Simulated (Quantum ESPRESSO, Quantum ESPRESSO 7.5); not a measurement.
**KZnF3 (cubic perovskite type): gap and tunnelling decay against the lattice constant**

Aim: the equilibrium lattice constant of KZnF3 (cubic perovskite type), and how gap and tunnelling decay along [001] change around it.

Program: Quantum ESPRESSO 7.5. Level of theory: plane-wave DFT, PBE, GBRV ultrasoft pseudopotentials. Results are calculated unless marked as measured.

### Step 1. The starting structure

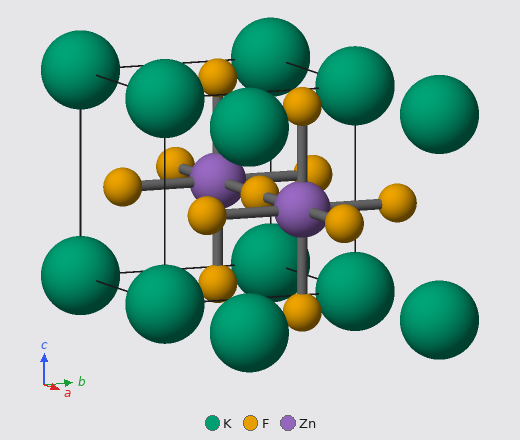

The cell as given, from the side, with the c axis up (potassium teal, fluorine orange, zinc purple). 2×1×1 cells are drawn. Some periodic images of atoms are drawn too.

### Step 2. Self-consistent run, a = 3.93 Å

pwcond needs a cell whose third axis lies along the current and stands perpendicular to the other two.

Contents of a0.scf.in:

```
&control
  prefix = 'a0.scf'
  outdir = './out'
  pseudo_dir = './pseudo'
  calculation = 'scf'
  tprnfor = .true.
/
&system
  ibrav = 0
  nat = 5
  ntyp = 3
  ecutwfc = 40
  ecutrho = 200
  occupations = 'fixed'
  nbnd = 29
/
&electrons
  conv_thr = 1e-09
  mixing_beta = 0.6
  electron_maxstep = 120
/
ATOMIC_SPECIES
  K   39.0983  k_pbe_v1.4.uspp.F.UPF
  F   18.9984  f_pbe_v1.4.uspp.F.UPF
  Zn  65.3800  zn_pbe_v1.uspp.F.UPF
CELL_PARAMETERS angstrom
  3.93000000000000 0.00000000000000 0.00000000000000
  0.00000000000000 3.93000000000000 0.00000000000000
  0.00000000000000 0.00000000000000 3.93000000000000
ATOMIC_POSITIONS crystal
  K   0.000000000000 0.000000000000 0.000000000000
  F   0.500000000000 0.500000000000 0.000000000000
  Zn  0.500000000000 0.500000000000 0.500000000000
  F   0.500000000000 0.000000000000 0.500000000000
  F   0.000000000000 0.500000000000 0.500000000000
K_POINTS automatic
  6 6 6 0 0 0
```

On the command line:

```
OMP_NUM_THREADS=1 mpirun -n 2 pw.x -nk 2 -in a0.scf.in > a0.scf.out
```

The log of the run:

```text
Program PWSCF v.7.5 starts
[citation notice left out]

     Parallel version (MPI & OpenMP), running on       2 processor cores
     Number of MPI processes:                 2
     Threads/MPI process:                     1

     MPI processes distributed on     1 nodes
[...]
Current dimensions of program PWSCF are:
     Max number of different atomic species (ntypx) = 10
     Max number of k-points (npk) =  40000
     Max angular momentum in pseudopotentials (lmaxx) =  4
     Message from routine setup:
     using ibrav=0 with symmetry is DISCOURAGED, use correct ibrav instead

     K-points division:     npool     =       2
     Subspace diagonalization in iterative solution of the eigenvalue problem:
     a serial algorithm will be used

     G-vector sticks info
     --------------------
     sticks:   dense  smooth     PW     G-vecs:    dense   smooth      PW
     Sum         877     697    221                19549    13949    2469

     Using Slab Decomposition

     bravais-lattice index     =            0
     lattice parameter (alat)  =       7.4266  a.u.
     unit-cell volume          =     409.6135 (a.u.)^3
     number of atoms/cell      =            5
     number of atomic types    =            3
     number of electrons       =        50.00
     number of Kohn-Sham states=           29
     kinetic-energy cutoff     =      40.0000  Ry
     charge density cutoff     =     200.0000  Ry
     scf convergence threshold =      1.0E-09
     mixing beta               =       0.6000
     number of iterations used =            8  plain     mixing
     Exchange-correlation= SLA  PW   PBE  PBE
                           (   1   4   3   4   0   0   0)

     celldm(1)=   7.426624  celldm(2)=   0.000000  celldm(3)=   0.000000
     celldm(4)=   0.000000  celldm(5)=   0.000000  celldm(6)=   0.000000

     crystal axes: (cart. coord. in units of alat)
               a(1) = (   1.000000   0.000000   0.000000 )
               a(2) = (   0.000000   1.000000   0.000000 )
               a(3) = (   0.000000   0.000000   1.000000 )

     reciprocal axes: (cart. coord. in units 2 pi/alat)
               b(1) = (  1.000000  0.000000  0.000000 )
               b(2) = (  0.000000  1.000000  0.000000 )
               b(3) = (  0.000000  0.000000  1.000000 )

     PseudoPot. # 1 for K  read from file:
     ./pseudo/k_pbe_v1.4.uspp.F.UPF
     Pseudo is Ultrasoft + core correction, Zval =  9.0
     Generated by new atomic code, or converted to UPF format
     Using radial grid of  841 points,  6 beta functions with:
                l(1) =   0
                l(2) =   0
                l(3) =   1
                l(4) =   1
                l(5) =   2
                l(6) =   2
     Q(r) pseudized with  6 coefficients,  rinner =    1.500   1.500   1.500
                                                       1.500   1.500

     PseudoPot. # 2 for F  read from file:
     ./pseudo/f_pbe_v1.4.uspp.F.UPF
     Pseudo is Ultrasoft, Zval =  7.0
     Generated by new atomic code, or converted to UPF format
     Using radial grid of  799 points,  4 beta functions with:
                l(1) =   0
                l(2) =   0
                l(3) =   1
                l(4) =   1
     Q(r) pseudized with  8 coefficients,  rinner =    0.950   0.950   0.950

     PseudoPot. # 3 for Zn read from file:
     ./pseudo/zn_pbe_v1.uspp.F.UPF
     Pseudo is Ultrasoft, Zval = 20.0
     Generated by new atomic code, or converted to UPF format
     Using radial grid of  943 points,  6 beta functions with:
                l(1) =   0
                l(2) =   0
                l(3) =   1
                l(4) =   1
                l(5) =   2
                l(6) =   2
     Q(r) pseudized with  8 coefficients,  rinner =    1.100   1.100   1.100
                                                       1.100   1.100

     atomic species   valence    mass     pseudopotential
     K                 9.00    39.09830     K ( 1.00)
     F                 7.00    18.99840     F ( 1.00)
     Zn               20.00    65.38000     Zn( 1.00)

     48 Sym. Ops., with inversion, found

   Cartesian axes

     site n.     atom                  positions (alat units)
         1        K      tau(   1) = (   0.0000000   0.0000000   0.0000000  )
         2        F      tau(   2) = (   0.5000000   0.5000000   0.0000000  )
         3        Zn     tau(   3) = (   0.5000000   0.5000000   0.5000000  )
         4        F      tau(   4) = (   0.5000000   0.0000000   0.5000000  )
         5        F      tau(   5) = (   0.0000000   0.5000000   0.5000000  )

     number of k points=    20
                       cart. coord. in units 2pi/alat
        k(    1) = (   0.0000000   0.0000000   0.0000000), wk =   0.0092593
        k(    2) = (   0.0000000   0.0000000   0.1666667), wk =   0.0555556
        k(    3) = (   0.0000000   0.0000000   0.3333333), wk =   0.0555556
        k(    4) = (   0.0000000   0.0000000  -0.5000000), wk =   0.0277778
        k(    5) = (   0.0000000   0.1666667   0.1666667), wk =   0.1111111
        k(    6) = (   0.0000000   0.1666667   0.3333333), wk =   0.2222222
        k(    7) = (   0.0000000   0.1666667  -0.5000000), wk =   0.1111111
        k(    8) = (   0.0000000   0.3333333   0.3333333), wk =   0.1111111
        k(    9) = (   0.0000000   0.3333333  -0.5000000), wk =   0.1111111
        k(   10) = (   0.0000000  -0.5000000  -0.5000000), wk =   0.0277778
[...]
k(   20) = (  -0.5000000  -0.5000000  -0.5000000), wk =   0.0092593

     Dense  grid:    19549 G-vectors     FFT dimensions: (  36,  36,  36)

     Smooth grid:    13949 G-vectors     FFT dimensions: (  30,  30,  30)

     Estimated max dynamical RAM per process >      54.96 MB

     Estimated total dynamical RAM >     105.14 MB

     Initial potential from superposition of free atoms

     starting charge      49.4964, renormalised to      50.0000
     Starting wfcs are   33 randomized atomic wfcs

     total cpu time spent up to now is        1.5 secs

     per-process dynamical memory:    49.4 Mb

     Self-consistent Calculation

     iteration #  1     ecut=    40.00 Ry     beta= 0.60
     Davidson diagonalization with overlap
     ethr =  1.00E-02,  avg # of iterations =  6.0

     total cpu time spent up to now is        2.3 secs

     total energy              =    -664.48068343 Ry
     estimated scf accuracy    <       0.68582771 Ry

     iteration #  2     ecut=    40.00 Ry     beta= 0.60
[...]
total energy              =    -664.73710122 Ry
     estimated scf accuracy    <       0.50581454 Ry

     iteration #  3     ecut=    40.00 Ry     beta= 0.60
[...]
total energy              =    -664.82105544 Ry
     estimated scf accuracy    <       0.00656901 Ry

     iteration #  4     ecut=    40.00 Ry     beta= 0.60
[...]
c_bands:  1 eigenvalues not converged
[...]
total energy              =    -664.82385497 Ry
     estimated scf accuracy    <       0.00274642 Ry

     iteration #  5     ecut=    40.00 Ry     beta= 0.60
[...]
total energy              =    -664.82462185 Ry
     estimated scf accuracy    <       0.00011727 Ry

     iteration #  6     ecut=    40.00 Ry     beta= 0.60
[...]
total energy              =    -664.82465920 Ry
     estimated scf accuracy    <       0.00000869 Ry

     iteration #  7     ecut=    40.00 Ry     beta= 0.60
[...]
total energy              =    -664.82466173 Ry
     estimated scf accuracy    <       0.00000140 Ry

     iteration #  8     ecut=    40.00 Ry     beta= 0.60
[...]
total energy              =    -664.82466186 Ry
     estimated scf accuracy    <       0.00000026 Ry

     iteration #  9     ecut=    40.00 Ry     beta= 0.60
[...]
total energy              =    -664.82466195 Ry
     estimated scf accuracy    <       0.00000002 Ry

     iteration # 10     ecut=    40.00 Ry     beta= 0.60
[...]
End of self-consistent calculation

          k = 0.0000 0.0000 0.0000 (  1743 PWs)   bands (ev):

  -116.1523 -70.3790 -70.3790 -70.3790 -21.1006 -16.0534 -15.2975 -15.2975
    -4.5926  -4.5926  -4.5926   1.4371   1.4371   1.4371   2.6692   2.6692
     2.6692   3.0993   3.0993   3.6654   3.6654   3.6654   3.9497   3.9497
     3.9497  10.4205  14.6495  14.6495  16.0133

          k = 0.0000 0.0000 0.1667 (  1775 PWs)   bands (ev):

  -116.1523 -70.3791 -70.3790 -70.3790 -21.0911 -16.0180 -15.3341 -15.2951
    -4.5856  -4.5765  -4.5765   0.9833   1.4543   1.4543   2.4926   2.4926
     2.6707   3.0995   3.1143   3.5982   3.7342   3.7342   4.0024   4.0024
     4.1312  10.9844  14.9001  14.9324  16.2874

          k = 0.0000 0.0000 0.3333 (  1767 PWs)   bands (ev):

  -116.1523 -70.3792 -70.3790 -70.3790 -21.0720 -15.9354 -15.4187 -15.2903
    -4.5699  -4.5421  -4.5421   0.3360   1.5093   1.5093   2.1889   2.1889
     2.6738   2.9051   3.0999   3.4683   3.7379   3.7379   4.1736   4.1736
     4.5043  12.3380  15.1453  15.4286  17.2573

          k = 0.0000 0.0000-0.5000 (  1750 PWs)   bands (ev):

  -116.1523 -70.3792 -70.3790 -70.3790 -21.0623 -15.8837 -15.4712 -15.2879
    -4.5619  -4.5242  -4.5242   0.0744   1.5592   1.5592   2.0326   2.0326
     2.6753   2.7817   3.1001   3.4053   3.7218   3.7218   4.2598   4.2598
     4.6604  13.4129  14.7220  15.7102  17.3296

          k = 0.0000 0.1667 0.1667 (  1765 PWs)   bands (ev):

  -116.1523 -70.3791 -70.3791 -70.3790 -21.0824 -15.9801 -15.3488 -15.3129
    -4.6098  -4.5599  -4.5490   0.9081   1.0667   1.4756   2.2194   2.4273
     2.5635   3.1404   3.2623   3.6667   3.7360   3.8314   3.8445   4.0087
     4.5659  11.4626  15.1228  15.2442  16.5005

          k = 0.0000 0.1667 0.3333 (  1759 PWs)   bands (ev):

  -116.1523 -70.3792 -70.3791 -70.3791 -21.0648 -15.8908 -15.4241 -15.3160
    -4.6085  -4.5449  -4.5263   0.2960   1.0359   1.5410   1.8361   2.1634
     2.5221   3.0927   3.2437   3.6414   3.7196   3.8756   4.0882   4.1490
     5.0142  12.6718  15.4216  15.7142  17.1406

[...]
highest occupied, lowest unoccupied level (ev):     6.3169   10.4205

!    total energy              =    -664.82466196 Ry
     estimated scf accuracy    <          2.9E-10 Ry

     The total energy is the sum of the following terms:
     one-electron contribution =    -534.75555114 Ry
     hartree contribution      =     292.16918633 Ry
     xc contribution           =     -79.88119319 Ry
     ewald contribution        =    -342.35710396 Ry

     convergence has been achieved in  10 iterations

     Forces acting on atoms (cartesian axes, Ry/au):

     atom    1 type  1   force =     0.00000000    0.00000000    0.00000000
     atom    2 type  2   force =     0.00000000    0.00000000    0.00000000
     atom    3 type  3   force =     0.00000000    0.00000000    0.00000000
     atom    4 type  2   force =     0.00000000    0.00000000    0.00000000
     atom    5 type  2   force =     0.00000000    0.00000000    0.00000000

     Total force =     0.000000     Total SCF correction =     0.000000

[...]
=------------------------------------------------------------------------------=
   JOB DONE.
=------------------------------------------------------------------------------=
```

Wall time 11 s (2 MPI ranks of Intel Xeon Platinum 8259CL at 2.50GHz (Skylake/Cascade Lake), shared host); peak memory 0.21 GiB; 21 s of CPU time.

Numbers from this step:

- free energy: -9045.4003 eV
- valence top, on the run's zero: 6.317 eV
- conduction bottom, on the run's zero: 10.42 eV
- gap by band count: 4.104 eV

(Continued in part 2 of 4.)

[Logs are printed without paths, hosts, clocks, repeated set-up lines and the standing remarks that a program may print on its own settings, such as how far it seeks lower states.]

[Hosts, paths, dates, database ids (printed as entryN), source tags and the programs' standing remarks are cut or masked in the printed files.]

[Maps of the electrostatic potential energy from the unnamed code leave out the sawtooth potential of an applied field or a dipole correction, so their vacuum need not be flat; planar profiles and work functions include it.]
